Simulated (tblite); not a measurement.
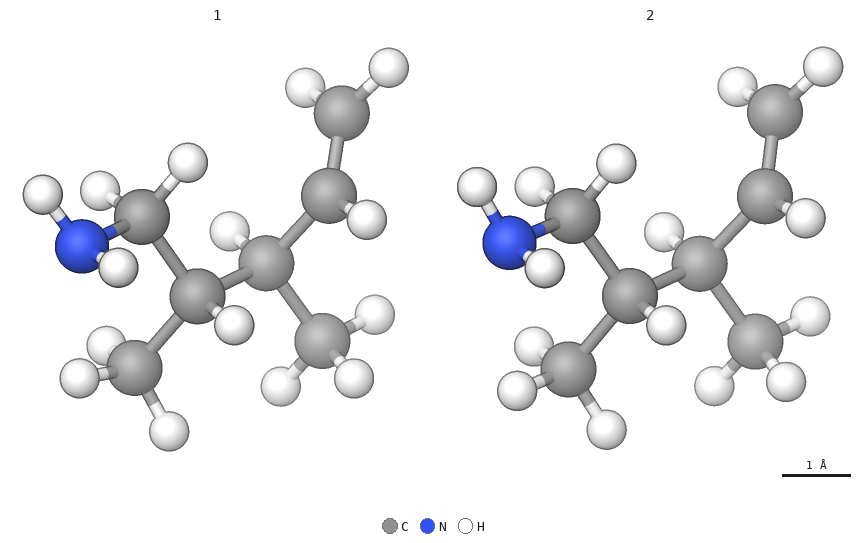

Two geometries of C₇H₁₅N, drawn at one scale. One is the start of a relaxation, the other its converged end. A ball-and-stick model, seen at a tilt.

The calculation used tblite 0.8.0, GFN2-xTB geometry optimisation, gas phase. 

### Which geometry has the lower energy?

Structure 1 is the relaxed one. The atom that moves furthest after the best rigid fit is an H atom (0.20 Å). Largest moves by element: H 0.20 Å, N 0.10 Å, C 0.05 Å. Near-neighbour distances that change, for instance: C–H 1.103 → 1.087 Å, C–C 1.335 → 1.320 Å, C–N 1.471 → 1.456 Å, C–C 1.546 → 1.532 Å. Bond angles that change, for instance: N–C–H 107.5° → 113.0°, H–C–H 105.8° → 108.7°, C–C–H 111.4° → 108.9°. After 55 geometry steps the energy has fallen by 2.75 kcal/mol. Cost: 0.44 s on 1 thread of Intel(R) Xeon(R) Platinum 8375C CPU @ 2.90GHz, on a shared host.
